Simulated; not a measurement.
**H₄OSiTe: two torsions**

How does the energy of H₄OSiTe, SMILES [SiH3]O[TeH] change over two coordinates at once? A grid of runs gives the map.

Program: an electronic-structure code. Level of theory: RHF-MP2, frozen core/def2-TZVP. These are calculated values, not measurements.

## (1) Where the work starts

SMILES `[SiH3]O[TeH]`, 7 atoms, charge 0, spin multiplicity 1.

Atoms are counted from 1 here; the program's logs count them from 0.

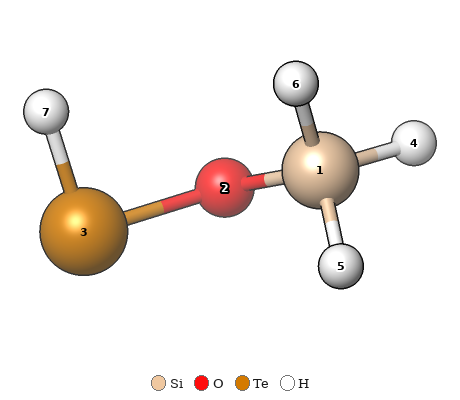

As it starts; silicon light orange, oxygen red, tellurium orange, hydrogen white; atoms are numbered from 1 in the order of the file.

Geometry (Å):

```mol
H4OSiTe
  3D, bonds by distance, orders not assigned

  7  6  0  0  0  0  0  0  0  0999 V2000
   -0.8112    0.4279   -0.2961 Si  0  0
    0.0373   -1.0371   -0.3611 O   0  0
    2.0531   -0.9988   -0.1005 Te  0  0
   -2.2417    0.0678   -0.5803 H   0  0
   -0.3167    1.4159   -1.3204 H   0  0
   -0.7095    1.0633    1.0682 H   0  0
    1.9887   -0.9390    1.5902 H   0  0
  1  2  8  0
  1  4  8  0
  1  5  8  0
  1  6  8  0
  2  3  8  0
  3  7  8  0
M  END
```

This geometry comes from a loose relaxation at PBE in a small basis, which is not shown.

## (2) Relaxing the molecule

input.yaml reads:

```yaml
crystal:
  periodic: [false, false, false]
  atoms:
    - { symbol: Si, position_ang: [-0.811191, 0.427881, -0.296064] }
    - { symbol: O, position_ang: [0.037282, -1.037148, -0.361056] }
    - { symbol: Te, position_ang: [2.053093, -0.998754, -0.100509] }
    - { symbol: H, position_ang: [-2.24169, 0.067787, -0.580348] }
    - { symbol: H, position_ang: [-0.31673, 1.415856, -1.320412] }
    - { symbol: H, position_ang: [-0.70948, 1.063348, 1.068202] }
    - { symbol: H, position_ang: [1.988726, -0.938971, 1.590178] }
basis:
  gaussian: { orbitals: def2-TZVP }
hamiltonian:
  xc: hf
output:
  forces: true
correlation:
  method: mp2
relax:
  f_tol: 0.003
  max_steps: 120
```

Command:

```sh
$ dft run input.yaml --threads 1 --pin off --max-ram 2560MiB --backend cpu --events-out ev --progress --plain --runs-dir out
```

Standard output:

```text
Warning: RAYON_NUM_THREADS=1 ignored (pool sized by the plan → 1); use --threads N
The last accepted step is kept in <dir> (removed where the run ends without a failure and the disk answers)
Engine: dft, aarch64-unknown-linux-gnu
Functional definition: HF
  exchange = exact_x
  correlation = 0
these checks for a lower state are left out or cut short: cluster_reference
1211 factors; integrals over basis functions are off by at most 2.6e-4 eV
mean field evaluation 1: about -17226.5125 eV, gradient 3.6e1 eV
mean field evaluation 2: about -17226.7764 eV, gradient 3.7e1 eV
mean field evaluation 4: about -17229.6432 eV, gradient 3.6e0 eV
mean field evaluation 8: about -17229.7050 eV, gradient 2.8e-1 eV
mean field evaluation 16: about -17217.0749 eV, gradient 4.9e1 eV
mean field -17229.70542498 eV, -633.1799956542 hartree, gradient 9.2e-6 eV, S^2 0.000000; 1 other end points of the search recorded, 0 dependent functions left out
10 core orbitals not correlated: weight in the atoms' cores, before any rotation towards them, 1.000 or more for the frozen orbitals, at most 0.000 for the correlated occupied ones
reference -17229.70542498 eV, -633.1799956542 hartree; 15, 15 occupied and 117, 117 virtual orbitals, 1211 factors
second order -22.34416885 eV of doubles, -0.00000000 eV of singles
the calculation of the forces begins
relax step   1: F+E_penalty+E_count = -17252.04959383 eV  Δ(F+E_penalty+E_count) = +0.000e0 eV  max|allowed force component| = 1.158e0 eV/Å  Δτ_max = 0.0000 Å  (85 SCF iters, accepted)
these checks for a lower state are left out or cut short: starts, cluster_reference, orbital_swaps, neighbouring_geometries, increment
1211 factors; integrals over basis functions are off by at most 2.8e-4 eV
mean field evaluation 32: about -17229.8428 eV, gradient 2.3e-6 eV
mean field -17229.84278074 eV, -633.1850433852 hartree, gradient 2.3e-6 eV, S^2 0.000000; 0 other end points of the search recorded, 0 dependent functions left out
10 core orbitals not correlated: weight in the atoms' cores, before any rotation towards them, 1.000 or more for the frozen orbitals, at most 0.000 for the correlated occupied ones
reference -17229.84278074 eV, -633.1850433852 hartree; 15, 15 occupied and 117, 117 virtual orbitals, 1211 factors
second order -22.28548390 eV of doubles, -0.00000000 eV of singles
the calculation of the forces begins
relax step   2: F+E_penalty+E_count = -17252.12826464 eV  Δ(F+E_penalty+E_count) = -7.867e-2 eV  max|allowed force component| = 5.739e-1 eV/Å  Δτ_max = 0.1113 Å  (66 SCF iters, accepted)
these checks for a lower state are left out or cut short: starts, cluster_reference, orbital_swaps, neighbouring_geometries, increment
1211 factors; integrals over basis functions are off by at most 2.8e-4 eV
mean field -17229.87285917 eV, -633.1861487473 hartree, gradient 2.4e-6 eV, S^2 0.000000; 0 other end points of the search recorded, 0 dependent functions left out
10 core orbitals not correlated: weight in the atoms' cores, before any rotation towards them, 1.000 or more for the frozen orbitals, at most 0.000 for the correlated occupied ones
reference -17229.87285917 eV, -633.1861487473 hartree; 15, 15 occupied and 117, 117 virtual orbitals, 1211 factors
second order -22.26896018 eV of doubles, -0.00000000 eV of singles
the calculation of the forces begins
relax step   3: F+E_penalty+E_count = -17252.14181935 eV  Δ(F+E_penalty+E_count) = -1.355e-2 eV  max|allowed force component| = 2.168e-1 eV/Å  Δτ_max = 0.0398 Å  (67 SCF iters, accepted)
these checks for a lower state are left out or cut short: starts, cluster_reference, orbital_swaps, neighbouring_geometries, increment
1211 factors; integrals over basis functions are off by at most 2.8e-4 eV
mean field -17229.89702152 eV, -633.1870366971 hartree, gradient 2.4e-6 eV, S^2 0.000000; 0 other end points of the search recorded, 0 dependent functions left out
10 core orbitals not correlated: weight in the atoms' cores, before any rotation towards them, 1.000 or more for the frozen orbitals, at most 0.000 for the correlated occupied ones
reference -17229.89702152 eV, -633.1870366971 hartree; 15, 15 occupied and 117, 117 virtual orbitals, 1211 factors
second order -22.24688148 eV of doubles, -0.00000000 eV of singles
the calculation of the forces begins
relax step   4: F+E_penalty+E_count = -17252.14390300 eV  Δ(F+E_penalty+E_count) = -2.084e-3 eV  max|allowed force component| = 2.275e-2 eV/Å  Δτ_max = 0.0256 Å  (67 SCF iters, accepted)
these checks for a lower state are left out or cut short: starts, cluster_reference, orbital_swaps, neighbouring_geometries, increment
1211 factors; integrals over basis functions are off by at most 2.8e-4 eV
mean field evaluation 64: about -17229.8882 eV, gradient 2.3e0 eV
mean field -17229.89753472 eV, -633.1870555571 hartree, gradient 2.4e-6 eV, S^2 0.000000; 0 other end points of the search recorded, 0 dependent functions left out
10 core orbitals not correlated: weight in the atoms' cores, before any rotation towards them, 1.000 or more for the frozen orbitals, at most 0.000 for the correlated occupied ones
reference -17229.89753472 eV, -633.1870555571 hartree; 15, 15 occupied and 117, 117 virtual orbitals, 1211 factors
second order -22.24648140 eV of doubles, -0.00000000 eV of singles
the calculation of the forces begins
relax step   5: F+E_penalty+E_count = -17252.14401612 eV  Δ(F+E_penalty+E_count) = -1.131e-4 eV  max|allowed force component| = 1.114e-2 eV/Å  Δτ_max = 0.0167 Å  (66 SCF iters, accepted)
these checks for a lower state are left out or cut short: starts, cluster_reference, orbital_swaps, neighbouring_geometries, increment
1211 factors; integrals over basis functions are off by at most 2.8e-4 eV
mean field -17229.89760328 eV, -633.1870580766 hartree, gradient 2.4e-6 eV, S^2 0.000000; 0 other end points of the search recorded, 0 dependent functions left out
10 core orbitals not correlated: weight in the atoms' cores, before any rotation towards them, 1.000 or more for the frozen orbitals, at most 0.000 for the correlated occupied ones
reference -17229.89760328 eV, -633.1870580766 hartree; 15, 15 occupied and 117, 117 virtual orbitals, 1211 factors
second order -22.24644111 eV of doubles, -0.00000000 eV of singles
the calculation of the forces begins
relax step   6: F+E_penalty+E_count = -17252.14404440 eV  Δ(F+E_penalty+E_count) = -2.827e-5 eV  max|allowed force component| = 2.256e-3 eV/Å  Δτ_max = 0.0063 Å  (67 SCF iters, accepted)
these checks for a lower state are left out or cut short: cluster_reference
1211 factors; integrals over basis functions are off by at most 2.8e-4 eV
mean field evaluation 96: about -17229.8976 eV, gradient 3.0e-5 eV
mean field -17229.89760328 eV, -633.1870580766 hartree, gradient 2.4e-6 eV, S^2 0.000000; 1 other end points of the search recorded, 0 dependent functions left out
10 core orbitals not correlated: weight in the atoms' cores, before any rotation towards them, 1.000 or more for the frozen orbitals, at most 0.000 for the correlated occupied ones
reference -17229.89760328 eV, -633.1870580766 hartree; 15, 15 occupied and 117, 117 virtual orbitals, 1211 factors
second order -22.24644111 eV of doubles, -0.00000000 eV of singles
the calculation of the forces begins
Total energy: -17252.14404440 eV, -634.0045997083 hartree
Atom 0 at    -0.802625     0.425373    -0.291359 Å, force    -0.001665     0.000754     0.002256 eV/Å
Atom 1 at     0.068079    -0.992174    -0.343929 Å, force     0.001051    -0.000276    -0.001696 eV/Å
Atom 2 at     2.015902    -0.965584    -0.090618 Å, force    -0.000446     0.000067     0.001124 eV/Å
Atom 3 at    -2.204990     0.053491    -0.559125 Å, force     0.000188    -0.000550    -0.000341 eV/Å
Atom 4 at    -0.323487     1.382482    -1.312142 Å, force     0.000432    -0.000418    -0.001159 eV/Å
Atom 5 at    -0.689635     1.059100     1.041392 Å, force     0.000232     0.000893     0.000401 eV/Å
Atom 6 at     1.936766    -0.962688     1.555772 Å, force     0.000208    -0.000470    -0.000585 eV/Å
Dipole moment:     0.236372     0.106012     0.086062 e Å
Checks for a lower state left out: cluster_reference
```

Run time: 60 s. Hardware: 1 thread of Arm Neoverse V2, shared host; peak memory 0.41 GiB.

The steps of the relaxation:

```tsv
step	energy from step 1 (eV)	largest force component (eV/Å)
1	0.0000	1.1578
2	-0.0787	0.5739
3	-0.0922	0.2168
4	-0.0943	0.0228
5	-0.0944	0.0111
6	-0.0945	0.0023
```

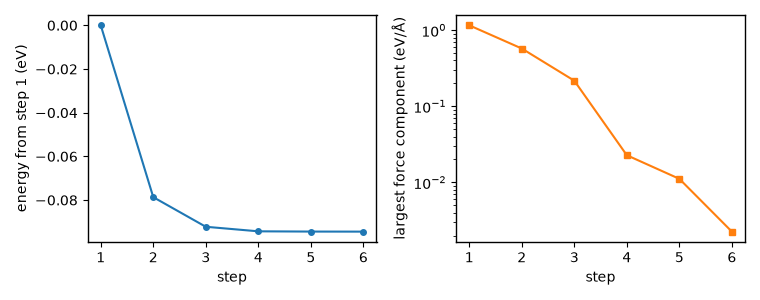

Energy and force, step by step.

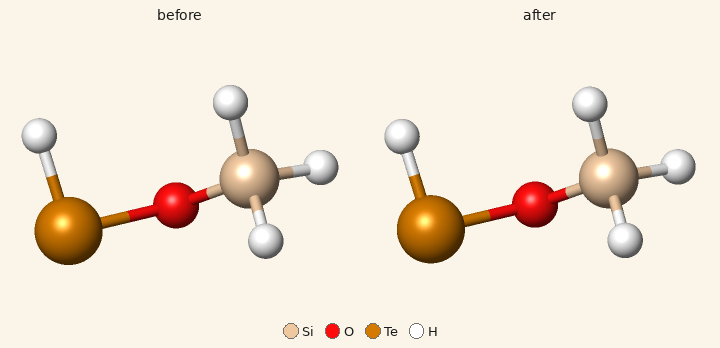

Before and after, at one scale.

Close pairs (by a distance rule), those that changed most:

```tsv
bond	before (Å)	after (Å)	change (Å)
O2–Te3	2.033	1.964	-0.069
Te3–H7	1.693	1.648	-0.045
Si1–O2	1.694	1.664	-0.030
Si1–H6	1.508	1.480	-0.028
Si1–H5	1.507	1.479	-0.028
Si1–H4	1.502	1.475	-0.027
```

## (3) Setting up the map

- dihedral Si1–O2–Te3–H7: 8 values from −180 to 135 °, periodic
- dihedral H4–Si1–O2–Te3: 7 values from 88 to 268 °

Nothing else is relaxed (all other coordinates rigid). Energies count from the relaxed molecule at the same level. Points are written as (first, second).

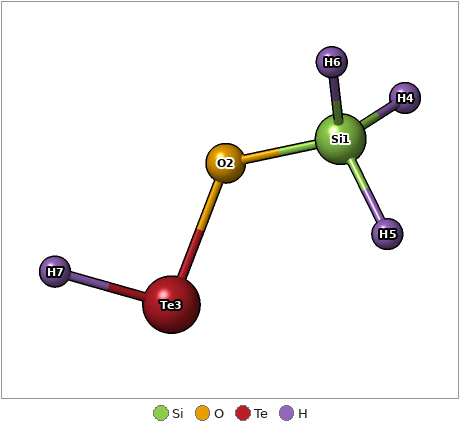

The geometry at (135°, 118°).

Of the runs on the grid, 3 are shown in the steps below; the others differ only in the two coordinates.

## (4) Point (135°, 118°)

input.yaml reads:

```yaml
crystal:
  periodic: [false, false, false]
  atoms:
    - { symbol: Si, position_ang: [-0.802625, 0.425373, -0.291359] }
    - { symbol: O, position_ang: [0.068079, -0.992174, -0.343929] }
    - { symbol: Te, position_ang: [1.482079, -1.234314, -1.685891] }
    - { symbol: H, position_ang: [-2.20499, 0.053491, -0.559125] }
    - { symbol: H, position_ang: [-0.323487, 1.382482, -1.312142] }
    - { symbol: H, position_ang: [-0.689635, 1.0591, 1.041392] }
    - { symbol: H, position_ang: [2.571652, -1.862449, -0.620457] }
basis:
  gaussian: { orbitals: def2-TZVP }
hamiltonian:
  xc: hf
output:
  forces: true
correlation:
  method: mp2
```

Command:

```sh
$ dft run input.yaml --threads 1 --pin off --max-ram 2560MiB --backend cpu --events-out ev --progress --plain --runs-dir out
```

Standard output:

```text
Warning: RAYON_NUM_THREADS=1 ignored (pool sized by the plan → 1); use --threads N
[... 4 set-up lines as earlier in the session ...]
1097 factors; integrals over basis functions are off by at most 1.1e-3 eV
mean field evaluation 1: about -17226.8198 eV, gradient 3.5e1 eV
mean field evaluation 2: about -17227.0325 eV, gradient 3.6e1 eV
mean field evaluation 4: about -17229.7416 eV, gradient 3.6e0 eV
mean field evaluation 8: about -17229.7936 eV, gradient 2.3e-1 eV
mean field -17229.79391850 eV, -633.1832477311 hartree, gradient 3.3e-6 eV, S^2 0.000000; 0 other end points of the search recorded, 0 dependent functions left out
10 core orbitals not correlated: weight in the atoms' cores, before any rotation towards them, 1.000 or more for the frozen orbitals, at most 0.000 for the correlated occupied ones
reference -17229.79391850 eV, -633.1832477311 hartree; 15, 15 occupied and 117, 117 virtual orbitals, 1097 factors
second order -22.23652552 eV of doubles, -0.00000000 eV of singles
the calculation of the forces begins
mean field evaluation 16: about -17229.5112 eV, gradient 1.7e0 eV
Total energy: -17252.03044402 eV, -634.0004249715 hartree
Atom 0 at    -0.802625     0.425373    -0.291359 Å, force    -0.117328    -0.118728     0.155083 eV/Å
Atom 1 at     0.068079    -0.992174    -0.343929 Å, force     0.123225     0.177978    -0.079265 eV/Å
Atom 2 at     1.482079    -1.234314    -1.685891 Å, force     0.159998    -0.166302    -0.075875 eV/Å
Atom 3 at    -2.204990     0.053491    -0.559125 Å, force    -0.076667     0.134719     0.023874 eV/Å
Atom 4 at    -0.323487     1.382482    -1.312142 Å, force    -0.013857    -0.011269    -0.041438 eV/Å
Atom 5 at    -0.689635     1.059100     1.041392 Å, force     0.007278    -0.074623    -0.023982 eV/Å
Atom 6 at     2.571652    -1.862449    -0.620457 Å, force    -0.082649     0.058224     0.041605 eV/Å
Dipole moment:     0.199522     0.065994    -0.153850 e Å
```

Wall time 7.6 s (1 thread of Arm Neoverse V2, shared host); peak memory 0.36 GiB.

That is 2.62 kcal/mol from the zero.

(Part 1 of 2 ends here.)
